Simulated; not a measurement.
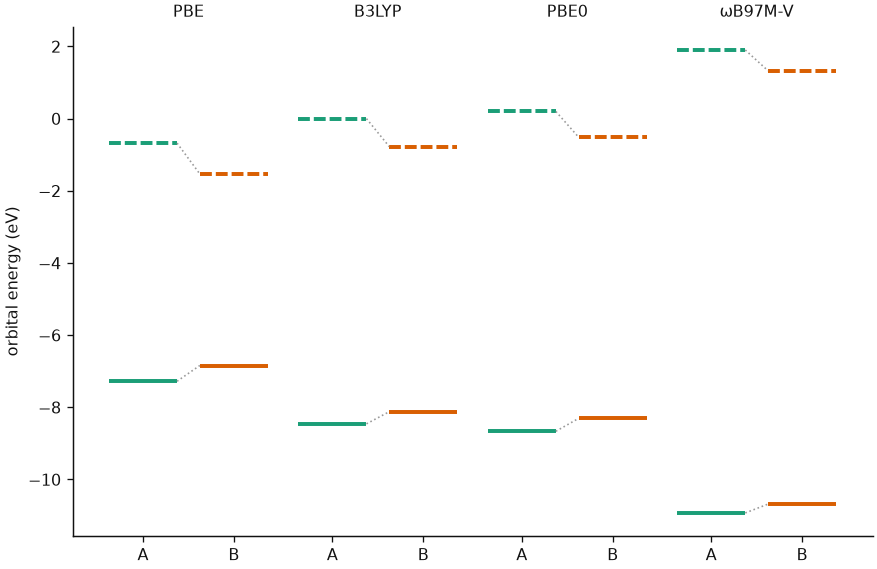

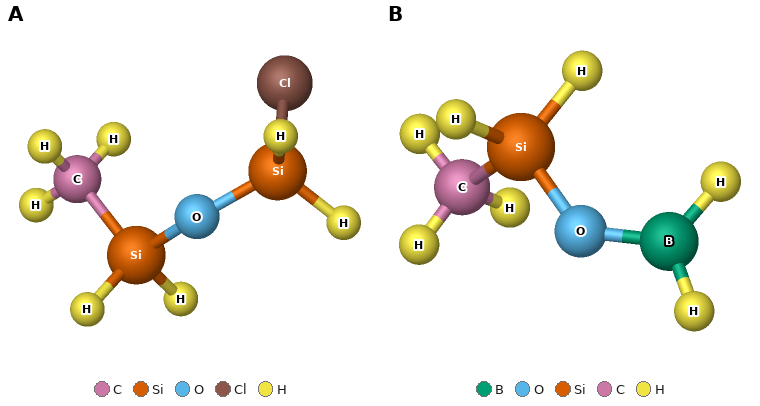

One change: A, CH₇ClOSi₂ (SMILES C[SiH2]O[SiH2]Cl), becomes B, CH₇BOSi (SMILES BO[SiH2]C). SiH₂Cl (bound through Si) on O is replaced by BH₂. HOMO (solid) and LUMO (dashed) computed in def2-TZVPP at PBE0-D4/def2-TZVP geometries, both minima by their frequencies, gas phase. Empty levels above zero depend strongly on the basis.

> What does the change do to HOMO and LUMO?

PBE: the HOMO rises by 0.44 eV, the LUMO falls by 0.85 eV, and the separation goes from 6.60 to 5.31 eV. B3LYP: the HOMO rises by 0.34 eV, the LUMO falls by 0.77 eV, and the separation goes from 8.46 to 7.35 eV. PBE0: the HOMO rises by 0.36 eV, the LUMO falls by 0.71 eV, and the separation goes from 8.86 to 7.79 eV. ωB97M-V: the HOMO rises by 0.24 eV, the LUMO falls by 0.57 eV, and the separation goes from 12.83 to 12.01 eV.

> Do the functionals agree on the effect?

They agree on the direction for both levels; the HOMO shift lies between 0.24 and 0.44 eV and the LUMO shift between −0.85 and −0.57 eV, while the separations themselves differ by up to 6.7 eV between functionals.

Known limits of this run: one conformer of each flexible molecule.
